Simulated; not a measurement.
# Mo2W3: from a guess to a relaxed structure, part 3 of 4

The task: take a trial cell of Mo2W3 to zero force and stress.

DFT PBE, scalar-relativistic, plane waves, PAW. Earlier steps stand in the parts before.

## (4) Spin check on a coarse mesh

The input, input.yaml:

```yaml
crystal:
  lattice:
    - [-1.3476657414, 1.3476657414, 11.2530813297]
    - [1.3476657414, -1.3476657414, 11.2530813297]
    - [1.3476657414, 1.3476657414, -11.2530813297]
  atoms:
    - { symbol: Mo, position: [0.7998369369, 0.7998369369, 0.0], spin: 1.0 }
    - { symbol: Mo, position: [0.2001630631, 0.2001630631, 0.0], spin: 1.0 }
    - { symbol: W, position: [0.3995990057, 0.3995990057, 0.0] }
    - { symbol: W, position: [0.0, 0.0, 0.0] }
    - { symbol: W, position: [0.6004009943, 0.6004009943, 0.0] }
basis:
  ecutwfc: 420
kpoints:
  mp_grid: { grid: [8, 8, 8] }
hamiltonian:
  xc: pbe
scf:
  occupations: { method: gaussian, width: 0.1 }
  lower_state_search: "off"
output:
  forces: true
  stress: true
  eigenvalues: true
  populations: true
magnetization:
  spin_polarized: true
```

Run with:

```console
$ dft run input.yaml --threads 4 --pin off --max-ram 8192MiB --backend cpu --events-out ev --progress --plain --runs-dir out
```

What it wrote, cut to the lines that bear on the results:

```text
[...]
SCF converged after 16 iterations
Magnetization: -0.0000 μB (35.0000 up, 35.0000 down)
Absolute magnetization: 0.0000 μB (∫|ρ↑−ρ↓|, with the PAW one-centre terms)
Spin contamination: 0.0000 ħ² per cell (⟨S²⟩ above its minimum at these occupations)
[...]
        0.000000       0.317728       0.000000
       -0.000000       0.000000       0.313823
  P = ⅓ Tr σ = 0.3164 GPa (3.164 kbar)
--- Band table (eV; the first three rows and the last of 118) ---
[...]
--- Löwdin populations: 5 sites ---
  site symbol       q [e]    m [muB]
     0     Mo     13.9823    -0.0000
     1     Mo     13.9823    -0.0000
     2      W     13.8062     0.0000
     3      W     13.8462    -0.0000
     4      W     13.8062     0.0000
  spilling = 0.008241 (of n_electrons = 70.000000)
```

Run time: 10 s. Hardware: 4 threads of Arm Neoverse V2, shared host; peak memory 0.59 GiB.

Site by site:

| atom | Löwdin electrons |
| --- | --- |
| Mo1 | 13.98 |
| Mo2 | 13.98 |
| W3 | 13.81 |
| W4 | 13.85 |
| W5 | 13.81 |

The Löwdin counts miss 0.58 of the 70 electrons, which the atomic orbitals do not span, so they are no charges.

The same cell is solved with trial moments on Mo. The largest site moment that stays is 0.00 μB and the cell's total 0.00 μB. The workflow keeps spin only above 0.25 μB on a site, so the next run goes without spin.

## (5) Final relaxation

The end of the coarse run is made exact in the group found at a tolerance of 0.06 Å and reduced to its primitive cell.

The input, input.yaml:

```yaml
crystal:
  lattice:
    - [-1.3476657414, 1.3476657414, 11.2530813297]
    - [1.3476657414, -1.3476657414, 11.2530813297]
    - [1.3476657414, 1.3476657414, -11.2530813297]
  atoms:
    - { symbol: Mo, position: [0.7998369369, 0.7998369369, 0.0] }
    - { symbol: Mo, position: [0.2001630631, 0.2001630631, 0.0] }
    - { symbol: W, position: [0.3995990057, 0.3995990057, 0.0] }
    - { symbol: W, position: [0.0, 0.0, 0.0] }
    - { symbol: W, position: [0.6004009943, 0.6004009943, 0.0] }
basis:
  ecutwfc: 420
kpoints:
  mp_grid: { grid: [20, 20, 20] }
hamiltonian:
  xc: pbe
scf:
  occupations: { method: gaussian, width: 0.1 }
output:
  forces: true
  stress: true
  eigenvalues: true
relax:
  adjacent_minimum: "off"
  f_tol: 0.01
  max_steps: 80
  cell: { stress_tol: 0.05 }
```

Run with:

```console
$ dft run input.yaml --threads 4 --pin off --max-ram 8192MiB --backend cpu --events-out ev --progress --plain --runs-dir out
```

What it wrote:

```text
Warning: RAYON_NUM_THREADS=4 ignored (pool sized by the plan → 4); use --threads N
basis.fft_grid_basis auto: the FFT boxes are laid along the combinations [[1, 0, 1], [0, 1, 1], [0, 0, 1]] of the cell's own vectors, 2.695, 2.695 and 11.413 Å long. The dense box has 20×20×80 points. Along the cell's own vectors, as sized, it would have 80×80×80, 16.00 times as many. Of the 16 symmetry operations that the crystal satisfies within crystal.symmetry.tolerance (time reversal apart; of a slab, those that keep its plane) the dense box along the cell's own vectors carries 16, and the one as laid loses 12 of those. basis.fft_grid_basis: typed keeps the cell's own vectors: state it where this run's energies or levels are differenced outside the engine with another run's, or held beside a run that keeps those vectors.
Engine: dft, aarch64-unknown-linux-gnu
Pseudopotentials: kind: paw
Pseudopotential: Mo, paw, valence charge 14, recommended cutoff 420 eV (normal), Mo.paw
Pseudopotential: W, paw, valence charge 14, recommended cutoff 420 eV (normal), W.paw
Functional definition: PBE
  parameter kappa = 0.804
  parameter beta = 0.06672455060314922
  exchange = pbe_x(kappa = kappa, mu = beta*pi^2/3)
  correlation = pbe_c(beta = beta)
Crystal: 5 atoms, lattice volume = 81.752 Å³
Basis set: ecut = 420 eV, 1617 PW (Γ), FFT grids on a1+a3, a2+a3, a3, exchange–correlation on 40×40×160 points (8 copies of the dense FFT grid, shifted against one another)
Bands: 42, of which v1, the nominal top of the filled ones, is band 35 counted from 1 (34 counted from 0)
Symmetry: 16 space group operations
Space group: I4/mmm (ITA 139), of the structure as read, at distance tolerance 4.3e-5 Å
k-points: 641 of 8000
Non-local potential: Mo, projectors of the file, l = 0: 3, l = 1: 2, l = 2: 2, l = 3: 1
Non-local potential: W, projectors of the file, l = 0: 3, l = 1: 2, l = 2: 2, l = 3: 1
PAW form: soft (Blöchl's): semilocal exchange-correlation on the pseudo side does not see the compensation charge
PAW one-centre angular grid: Mo, 590 points (default); XC on 64 Gauss nodes
PAW one-centre angular grid: W, 590 points (default); XC on 64 Gauss nodes
Initial density: superposition of atomic densities (neutral atoms: chi_scale 0, normalization atom), corrected by the library's trained network
Initial wavefunctions: pseudopotential atomic-orbital guess
Functional: x = pbe(κ = 0.804, μ = 0.2195149727645171), c = pbe(β = 0.06672455060314922)
SCF iter   1: F=—  HF=-41064.694559 eV  |F-HF|=—  |Δ(HF+E_count)|=         —  Δρ=8.68e-3  dr2=5.28e-1  ethr=1.77e-3  ⟨swp⟩=4.4  Hψ=100118  notcnv=0
preconditioner: auto → Kerker (q_TF=auto, 2.659 Å⁻¹)  [metal: Δε(μ)=0.005 eV  Ē_g=4.334 eV  σ=0.100 eV  W_gap=0.03  n_scr=24 (ndim 8)  ℏωp=22.5 eV  f_vac=0.000  D(μ)=4.51/eV (n_scr^D=42)]
SCF iter   2: F=—  HF=-41064.680457 eV  |F-HF|=—  |Δ(HF+E_count)|=   1.41e-2  Δρ=4.81e-3  dr2=1.85e-1  ethr=7.55e-4  ⟨swp⟩=1.0  Hψ=32050  notcnv=0  defer=5
SCF iter   3: F=—  HF=-41064.673253 eV  |F-HF|=—  |Δ(HF+E_count)|=   7.20e-3  Δρ=5.83e-4  dr2=2.12e-3  ethr=2.65e-4  ⟨swp⟩=1.1  Hψ=26290  notcnv=0  defer=5
SCF iter   4: F=—  HF=-41064.673029 eV  |F-HF|=—  |Δ(HF+E_count)|=   2.24e-4  Δρ=1.50e-4  dr2=1.17e-4  ethr=3.02e-6  ⟨swp⟩=1.2  Hψ=26337  notcnv=0  defer=5
SCF iter   5: F=—  HF=-41064.673021 eV  |F-HF|=—  |Δ(HF+E_count)|=   7.53e-6  Δρ=4.73e-5  dr2=5.80e-6  ethr=1.67e-7  ⟨swp⟩=2.1  Hψ=32250  notcnv=0  defer=5
SCF iter   6: F=—  HF=-41064.673015 eV  |F-HF|=—  |Δ(HF+E_count)|=   6.26e-6  Δρ=9.59e-6  dr2=8.89e-8  ethr=1.43e-10  ⟨swp⟩=7.4  Hψ=117570  notcnv=0
SCF iter   7: F=-41064.673015 eV  HF=-41064.673015 eV  |F-HF|=7.57e-10  |Δ(HF+E_count)|=   1.45e-8  Δρ=1.62e-6  dr2=1.97e-9  ethr=1.27e-10  ⟨swp⟩=2.5  Hψ=85553  notcnv=0
the search or the solves at the SCF's close seem to have found levels that the self-consistency loop had missed (the run counts 1). By its estimate they hold under 1e-12 electrons; where the run keeps them, the occupations were computed again with them
SCF 1 converged in 7 iterations: F = -41064.673015 eV  dr2 = 1.97e-9
relax step   1: F+E_penalty+E_count = -41064.67301500 eV  Δ(F+E_penalty+E_count) = +0.000e0 eV  max|allowed force component| = 4.928e-2 eV/Å  Δτ_max = 0.0000 Å  P = -0.327 GPa  Ω = 81.752 Å³  (7 SCF iters, dr2 threshold 1.00e-7 eV, accepted)
Crystal: 5 atoms, lattice volume = 82.181 Å³
Basis set: ecut = 420 eV, 1595 PW (Γ), FFT grids on a1+a3, a2+a3, a3, exchange–correlation on 40×40×160 points (8 copies of the dense FFT grid, shifted against one another)
Initial density: handed on by an earlier stage of this run
Initial wavefunctions: those handed on with the density
iter 1 solved again at ethr=1.15e-4 eV; its pass at ethr=3.10e-3 eV (dr2=8.07e-2 eV) is discarded
SCF iter   1: F=—  HF=-41064.695700 eV  |F-HF|=—  |Δ(HF+E_count)|=         —  Δρ=5.24e-3  dr2=8.09e-2  ethr=1.15e-4  ⟨swp⟩=1.1  Hψ=133965  notcnv=0
preconditioner: auto → Kerker (q_TF=auto, 2.656 Å⁻¹)  [metal: Δε(μ)=0.002 eV  Ē_g=4.381 eV  σ=0.100 eV  W_gap=0.01  n_scr=24 (ndim 8)  ℏωp=22.4 eV  f_vac=0.000  D(μ)=3.53/eV (n_scr^D=34)]
SCF iter   2: F=—  HF=-41064.693593 eV  |F-HF|=—  |Δ(HF+E_count)|=   2.11e-3  Δρ=3.07e-3  dr2=3.04e-2  ethr=1.15e-4  ⟨swp⟩=1.0  Hψ=26922  notcnv=0
SCF iter   3: F=—  HF=-41064.692259 eV  |F-HF|=—  |Δ(HF+E_count)|=   1.33e-3  Δρ=3.13e-4  dr2=2.82e-4  ethr=4.35e-5  ⟨swp⟩=1.1  Hψ=27068  notcnv=0
SCF iter   4: F=—  HF=-41064.692231 eV  |F-HF|=—  |Δ(HF+E_count)|=   2.87e-5  Δρ=6.88e-5  dr2=1.38e-5  ethr=4.02e-7  ⟨swp⟩=1.9  Hψ=31844  notcnv=0
SCF iter   5: F=—  HF=-41064.692230 eV  |F-HF|=—  |Δ(HF+E_count)|=   9.38e-7  Δρ=1.52e-5  dr2=5.13e-7  ethr=1.96e-8  ⟨swp⟩=1.6  Hψ=28915  notcnv=0
SCF iter   6: F=-41064.692230 eV  HF=-41064.692230 eV  |F-HF|=2.31e-9  |Δ(HF+E_count)|=   1.51e-8  Δρ=3.04e-6  dr2=6.85e-9  ethr=7.14e-10  ⟨swp⟩=6.2  Hψ=95303  notcnv=0
SCF 2 converged in 6 iterations: F = -41064.692230 eV  dr2 = 6.85e-9
relax step   2: F+E_penalty+E_count = -41064.69222978 eV  Δ(F+E_penalty+E_count) = -1.921e-2 eV  max|allowed force component| = 1.580e-1 eV/Å  Δτ_max = 0.0239 Å  P = -1.014 GPa  Ω = 82.181 Å³  energy of the carried Pulay correction = -1.585e-4 eV  (6 SCF iters, dr2 threshold 5.00e-7 eV, accepted)
Crystal: 5 atoms, lattice volume = 82.580 Å³
Basis set: ecut = 420 eV, 1603 PW (Γ), FFT grids on a1+a3, a2+a3, a3, exchange–correlation on 40×40×160 points (8 copies of the dense FFT grid, shifted against one another)
iter 1 solved again at ethr=7.80e-4 eV; its pass at ethr=3.10e-3 eV (dr2=5.46e-1 eV) is discarded
SCF iter   1: F=—  HF=-41064.656331 eV  |F-HF|=—  |Δ(HF+E_count)|=         —  Δρ=8.35e-3  dr2=5.26e-1  ethr=7.80e-4  ⟨swp⟩=1.0  Hψ=124959  notcnv=0
preconditioner: auto → Kerker (q_TF=auto, 2.654 Å⁻¹)  [metal: Δε(μ)=0.002 eV  Ē_g=4.373 eV  σ=0.100 eV  W_gap=0.01  n_scr=24 (ndim 8)  ℏωp=22.4 eV  f_vac=0.000  D(μ)=3.53/eV (n_scr^D=34)]
SCF iter   2: F=—  HF=-41064.644624 eV  |F-HF|=—  |Δ(HF+E_count)|=   1.17e-2  Δρ=4.79e-3  dr2=2.00e-1  ethr=7.51e-4  ⟨swp⟩=1.0  Hψ=26922  notcnv=0
SCF iter   3: F=—  HF=-41064.636887 eV  |F-HF|=—  |Δ(HF+E_count)|=   7.74e-3  Δρ=5.85e-4  dr2=3.59e-3  ethr=2.86e-4  ⟨swp⟩=1.1  Hψ=27093  notcnv=0
SCF iter   4: F=—  HF=-41064.636597 eV  |F-HF|=—  |Δ(HF+E_count)|=   2.90e-4  Δρ=1.71e-4  dr2=9.53e-5  ethr=5.13e-6  ⟨swp⟩=1.1  Hψ=27084  notcnv=0
SCF iter   5: F=—  HF=-41064.636613 eV  |F-HF|=—  |Δ(HF+E_count)|=   1.63e-5  Δρ=4.01e-5  dr2=1.48e-6  ethr=1.36e-7  ⟨swp⟩=2.0  Hψ=34141  notcnv=0
SCF iter   6: F=-41064.636613 eV  HF=-41064.636613 eV  |F-HF|=7.85e-8  |Δ(HF+E_count)|=   2.48e-7  Δρ=8.04e-6  dr2=1.09e-7  ethr=7.14e-10  ⟨swp⟩=7.8  Hψ=105087  notcnv=0
the search or the solves at the SCF's close seem to have found levels that the self-consistency loop had missed (the run counts 2). By its estimate they hold under 1e-12 electrons; where the run keeps them, the occupations were computed again with them
SCF 3 converged in 6 iterations: F = -41064.636613 eV  dr2 = 1.09e-7
relax step   3: F+E_penalty+E_count = -41064.63661267 eV  Δ(F+E_penalty+E_count) = +5.562e-2 eV  max|allowed force component| = 7.420e-1 eV/Å  Δτ_max = 0.0727 Å  P = -2.268 GPa  Ω = 82.580 Å³  energy of the carried Pulay correction = -3.049e-4 eV  (6 SCF iters, dr2 threshold 5.00e-7 eV, rejected (line search))
[... 14 lines left out ...]
relax step   4: F+E_penalty+E_count = -41064.69611189 eV  Δ(F+E_penalty+E_count) = -3.882e-3 eV  max|allowed force component| = 6.504e-2 eV/Å  Δτ_max = 0.0154 Å  P = +0.039 GPa  Ω = 81.791 Å³  energy of the carried Pulay correction = -1.441e-5 eV  (9 SCF iters, accepted)
[... 12 lines left out ...]
relax step   5: F+E_penalty+E_count = -41064.69636716 eV  Δ(F+E_penalty+E_count) = -2.553e-4 eV  max|allowed force component| = 1.870e-2 eV/Å  Δτ_max = 0.0044 Å  P = +0.016 GPa  Ω = 81.811 Å³  energy of the carried Pulay correction = -2.202e-5 eV  (6 SCF iters, dr2 threshold 2.64e-7 eV, accepted)
[... 11 lines left out ...]
relax step   6: F+E_penalty+E_count = -41064.69638398 eV  Δ(F+E_penalty+E_count) = -1.682e-5 eV  max|allowed force component| = 5.657e-4 eV/Å  Δτ_max = 0.0008 Å  P = -0.000 GPa  Ω = 81.816 Å³  energy of the carried Pulay correction = -2.389e-5 eV  (6 SCF iters, dr2 threshold 2.19e-8 eV, accepted)
Basis set: ecut = 420 eV, 1595 PW (Γ), FFT grids on a1+a3, a2+a3, a3, exchange–correlation on 36×36×160 points (8 copies of the dense FFT grid, shifted against one another)
Initial wavefunctions: pseudopotential atomic-orbital guess (no wavefunctions were taken with the density)
iter 1 solved again at ethr=7.21e-9 eV; its pass at ethr=3.10e-3 eV (dr2=5.05e-6 eV) is discarded
SCF iter   1: F=—  HF=-41064.696509 eV  |F-HF|=—  |Δ(HF+E_count)|=         —  Δρ=7.68e-5  dr2=3.76e-7  ethr=7.21e-9  ⟨swp⟩=3.9  Hψ=183796  notcnv=0
SCF iter   2: F=—  HF=-41064.696432 eV  |F-HF|=—  |Δ(HF+E_count)|=   7.61e-5  Δρ=3.97e-5  dr2=9.81e-8  ethr=5.37e-10  ⟨swp⟩=1.9  Hψ=34480  notcnv=0
SCF iter   3: F=—  HF=-41064.696434 eV  |F-HF|=—  |Δ(HF+E_count)|=   1.05e-6  Δρ=1.77e-6  dr2=6.32e-10  ethr=1.40e-10  ⟨swp⟩=2.8  Hψ=49416  notcnv=0
iter 4 did not close the SCF: its close was put off for the readings that it lacked (scf_convergence_deferred on its scf_iter line)
SCF iter   4: F=-41064.696434 eV  HF=-41064.696434 eV  |F-HF|=2.18e-11  |Δ(HF+E_count)|=  4.87e-10  Δρ=1.85e-7  dr2=9.94e-12  ethr=1.00e-12  ⟨swp⟩=2.1  Hψ=38884  notcnv=0
iter 5 did not close the SCF: its close was put off for the readings that it lacked (scf_convergence_deferred on its scf_iter line)
SCF iter   5: F=-41064.696434 eV  HF=-41064.696434 eV  |F-HF|=7.28e-12  |Δ(HF+E_count)|=  2.18e-11  Δρ=3.20e-8  dr2=4.10e-13  ethr=1.00e-12  ⟨swp⟩=1.0  Hψ=26922  notcnv=0
iter 6 did not close the SCF: its close was put off for the readings that it lacked (scf_convergence_deferred on its scf_iter line)
SCF iter   6: F=-41064.696434 eV  HF=-41064.696434 eV  |F-HF|=7.28e-12  |Δ(HF+E_count)|=    0.00e0  Δρ=5.48e-9  dr2=1.95e-14  ethr=1.00e-12  ⟨swp⟩=1.0  Hψ=26922  notcnv=0
iter 7 did not close the SCF: its close was put off for the readings that it lacked (scf_convergence_deferred on its scf_iter line)
SCF iter   7: F=-41064.696434 eV  HF=-41064.696434 eV  |F-HF|=2.18e-11  |Δ(HF+E_count)|=  7.28e-12  Δρ=1.24e-9  dr2=3.12e-15  ethr=1.00e-12  ⟨swp⟩=1.0  Hψ=26922  notcnv=0
SCF iter   8: F=-41064.696434 eV  HF=-41064.696434 eV  |F-HF|=7.28e-12  |Δ(HF+E_count)|=  2.18e-11  Δρ=3.01e-10  dr2=1.20e-16  ethr=1.00e-12  ⟨swp⟩=1.0  Hψ=56437  notcnv=0
SCF 7 converged in 8 iterations: F = -41064.696434 eV  dr2 = 1.20e-16
relax step   7: F+E_penalty+E_count = -41064.69643354 eV  Δ(F+E_penalty+E_count) = -4.955e-5 eV  max|allowed force component| = 5.759e-4 eV/Å  Δτ_max = 0.0000 Å  P = +0.001 GPa  Ω = 81.816 Å³  stress off target by 4.31e-3 GPa  SCF on the basis re-selected at this cell (its energy is not comparable with the rows above)  (8 SCF iters)
basis re-selected at this cell: Δ(F+E_penalty+E_count) = -4.955e-5 eV, ΔP = +0.001 GPa vs the last step (what re-selecting the basis moved, of the pressure what is left beyond the Pulay correction that the steps carried, after the strain that the cell walked since its last selection, with what the two solves' SCF thresholds leave and, on support functions, any second-order correction that the steps lacked; it is no measure of the basis error at this ecutwfc). The dense FFT grid was sized anew with the basis: this SCF ran on 18×18×80 points, the steps before it on 20×20×80, so part of this shift can come from that change (see relax.cell in the input reference). This SCF's stress stands 4.31e-3 GPa from its target on what of the cell is left free (relax.cell.stress_tol is 5.00e-2 GPa) and its largest allowed force component is 5.76e-4 eV/Å (relax.f_tol is 1.00e-2 eV/Å): within both
SCF converged after 8 iterations
Free energy (F): -41064.696434 eV
Harris-Foulkes:  -41064.696434 eV  (|F-HF|=7.28e-12)
Internal energy: -41064.678121 eV  (E = F + TS)
E sigma→0 (E₀):  -41064.687277 eV
Entropy (-TS):   -0.018312 eV (-3.662 meV/atom)
Fermi energy:    21.069360 eV
--- Per-component energies (eV) ---
  E_band       = -412.887164
  E_kinetic    = 2227.904775
  E_local      = -3524.794606  (includes V_loc(G=0)·N_el)
  E_nonlocal   = 287.993005
  E_hartree    = 1215.221186
  E_xc         = -1165.951774
  E_vxc        = -1171.960910  (∫ρ·V_xc dr)
  E_paw        = -32089.839344  (= ΣΔE_a)
  E_vpaw       = -662.471715  (= ΣTr[D̂ρ^β])
  E_aug_tail   = -0.000085  (compensation charges beyond the density's cutoff)
  E_ewald      = -8015.211279
  E_smearing   = -0.018312  (= −TS)
  E_closure    = -0.000000  (closes the sum)
  Σ components = -41064.696434   (vs F -41064.696434, Δ=0.00e0)
--- Forces (eV/Å), atoms counted from 1 ---
  atom   1  Mo     0.00000000     0.00000000     0.00056835
  atom   2  Mo    -0.00000000     0.00000000    -0.00056835
  atom   3  W      0.00000000     0.00000000    -0.00057592
  atom   4  W     -0.00000000     0.00000000     0.00000000
  atom   5  W      0.00000000     0.00000000     0.00057592
  max |Σ_I F_I| component: 1.63e-19 eV/Å
--- Stress (GPa, compression-positive) ---
        0.003167       0.000000      -0.000000
        0.000000       0.003167       0.000000
        0.000000       0.000000      -0.004310
  P = ⅓ Tr σ = 0.0007 GPa (0.007 kbar)
--- Band table (eV; the first three rows and the last of 641) ---
  k-point 0: bands = ["-52.9929", "-52.9556", "-52.9328", "-40.1075", "-40.0273", "-17.5942", "-17.2820", "-16.9582", "-16.7203", "-16.7203", "-16.6407", "-16.6407", "-16.5769", "-16.5769", "-14.3666", "-13.8966", "-13.5571", "-13.5571", "-13.4539", "-13.4539", "12.1559", "13.7018", "14.5244", "15.3555", "15.9724", "16.4566", "16.6673", "17.6140", "17.6233", "18.4120", "19.4202", "19.4771", "20.5739", "20.6818", "20.8680", "21.1628", "21.1628", "22.2875", "22.2875", "22.3549", "22.3549", "24.2227"]
  k-point 1: bands = ["-52.9882", "-52.9516", "-52.9295", "-40.0996", "-40.0212", "-17.5816", "-17.2792", "-16.9639", "-16.7473", "-16.7410", "-16.6663", "-16.6635", "-16.6094", "-16.6009", "-14.3563", "-13.8995", "-13.5842", "-13.5782", "-13.4848", "-13.4789", "12.3209", "13.8538", "14.6774", "15.5075", "16.1156", "16.5863", "16.7917", "17.7259", "17.7343", "18.5405", "19.3671", "19.4181", "20.3113", "20.5360", "20.7735", "20.9801", "21.1739", "22.1726", "22.2424", "22.3990", "22.4679", "24.0900"]
  k-point 2: bands = ["-52.9746", "-52.9400", "-52.9198", "-40.0764", "-40.0035", "-17.5453", "-17.2724", "-16.9830", "-16.8251", "-16.7995", "-16.7398", "-16.7252", "-16.7009", "-16.6702", "-14.3268", "-13.9103", "-13.6625", "-13.6362", "-13.5724", "-13.5506", "12.7997", "14.2877", "15.1099", "15.9446", "16.5229", "16.9692", "17.1587", "18.0457", "18.0512", "18.9234", "19.2779", "19.3165", "19.6997", "19.8662", "20.4850", "20.9743", "21.2120", "21.8786", "21.9470", "22.5579", "22.5842", "23.7466"]
  k-point 640: bands = ["-52.9929", "-52.9556", "-52.9328", "-40.1075", "-40.0273", "-17.5949", "-17.2801", "-16.9595", "-16.7203", "-16.7203", "-16.6407", "-16.6407", "-16.5769", "-16.5769", "-14.3662", "-13.8969", "-13.5571", "-13.5571", "-13.4540", "-13.4540", "12.2479", "13.3386", "14.8220", "15.4534", "15.9736", "16.3803", "16.9741", "17.0667", "18.1416", "18.2098", "19.3422", "19.3515", "20.2015", "20.3334", "21.3566", "21.3566", "21.5869", "21.5869", "21.7744", "23.4060", "23.4060", "23.7362"]
--- Relaxed structure (6 steps of the walk, 5 accepted, 1 SCFs on fresh bases) ---
  F+E_penalty+E_count = -41064.69643354 eV   max|allowed force component| = 5.759e-4 eV/Å   (the final SCF, on the basis selected at the relaxed cell)
  cell:  # Å, volume = 81.8162 Å³
    - [-1.3341571851895255, 1.3341571851895255, 11.491191579228326]
    - [1.3341571851895255, -1.3341571851895255, 11.491191579228326]
    - [1.3341571851895255, 1.3341571851895255, -11.491191579228326]
  atoms:
    - { symbol: Mo, position: [0.8001158290324496, 0.8001158290324496, -3.088072772745787e-33] }
    - { symbol: Mo, position: [0.1998841709675503, 0.1998841709675503, -1.16012816024077e-33] }
    - { symbol: W, position: [0.4000301573365475, 0.4000301573365475, 3.5520272435125496e-33] }
    - { symbol: W, position: [1.0598185108521427e-20, 1.0598185108514408e-20, -6.597589414742481e-33] }
    - { symbol: W, position: [0.5999698426634525, 0.5999698426634525, 2.9002609242054508e-33] }
```

Wall time 2.9 min (4 threads of Arm Neoverse V2, shared host); peak memory 1.6 GiB.

Relaxation path:

```csv
step,E - E(step 1) (eV/cell),largest force component (eV/Å),pressure (GPa),volume (Å³)
1,0.0000,0.0493,-0.33,81.75
2,-0.0192,0.1580,-1.01,82.18
3,0.0364,0.7420,-2.27,82.58
4,-0.0231,0.0650,0.04,81.79
5,-0.0234,0.0187,0.02,81.81
6,-0.0234,0.0006,0.00,81.82
7,-0.0234,0.0006,0.00,81.82
```

Step 1 is the start. Step 7 repeats the geometry before it on a plane-wave basis chosen anew for that cell, so its energy need not be comparable with the rows above. Step 3 was tried and not accepted.

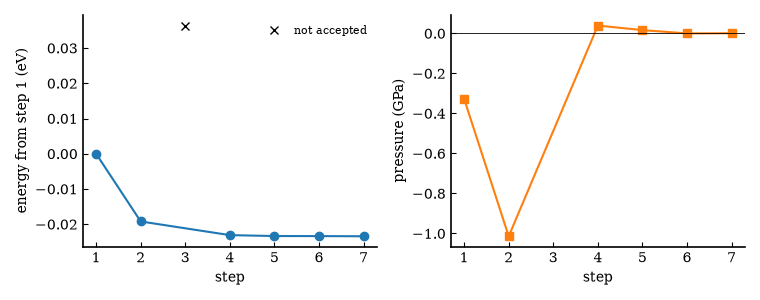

Energy and pressure along the relaxation.

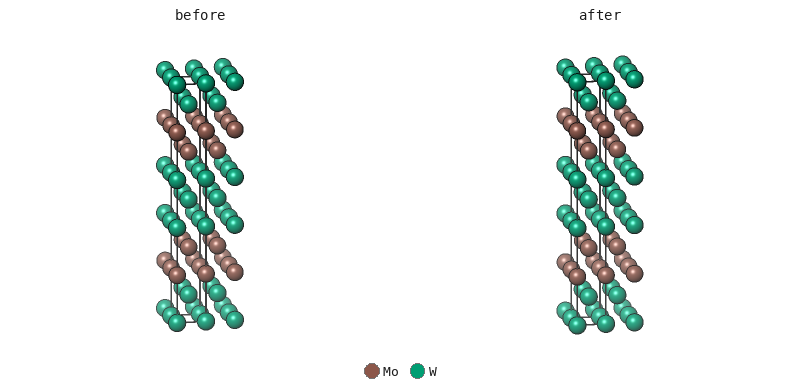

The structure before (left) and after (right) the relaxation, drawn at the same scale.

Lengths and angles in the start's conventional setting:

|  | before | after | change |
| --- | --- | --- | --- |
| a (Å) | 2.695 | 2.668 | -1.0 % |
| b (Å) | 2.695 | 2.668 | -1.0 % |
| c (Å) | 22.506 | 22.982 | +2.1 % |
| volume (Å³/atom) | 16.35 | 16.36 | +0.1 % |
| shortest distance (Å) | 2.695 | 2.668 | -1.0 % |
| space group (0.01 Å) | I4/mmm | I4/mmm | same |

The run keeps the 16 symmetry operations of the start, so it could not have lowered the symmetry.

[end of part 3 of 4]
